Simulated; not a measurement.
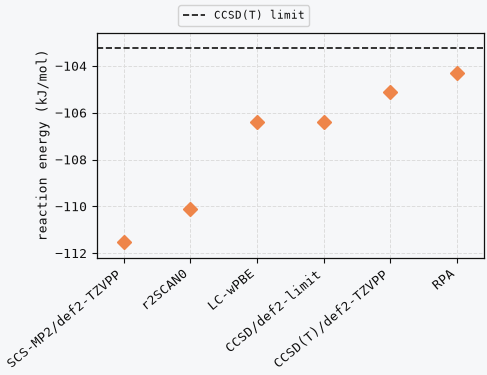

Electronic reaction energy of C₂H₉BOSi (BOC[SiH2]C) + H₂O (O) → CH₆OSi (C[SiH2]O) + CH₅BO (BOC) (SMILES in brackets) at several levels (functionals in def2-TZVPP unless a basis is named), isolated molecules at PBE0-D4 triple-zeta geometries, minima by their frequencies, no zero-point or thermal terms. The line is frozen-core CCSD(T) at the basis limit (MP2 extrapolated from triple and quadruple zeta, plus CCSD(T) less MP2 in a smaller set). RPA holds a correlation term that converges slowly with the basis, so part of the distance to the limit is basis error. The distance of SCS-MP2/def2-TZVPP and CCSD(T)/def2-TZVPP to the limit includes basis error.

Which level comes closest to the line (CCSD(T) limit), and which misses most?

Closest RPA (−104.3 kJ/mol), against −103.2 kJ/mol; farthest SCS-MP2/def2-TZVPP (−111.5 kJ/mol).

What range do the values span, the line included?

From −111.5 kJ/mol (SCS-MP2/def2-TZVPP) to −103.2 kJ/mol (CCSD(T) limit).

Note: one conformer of each flexible molecule.
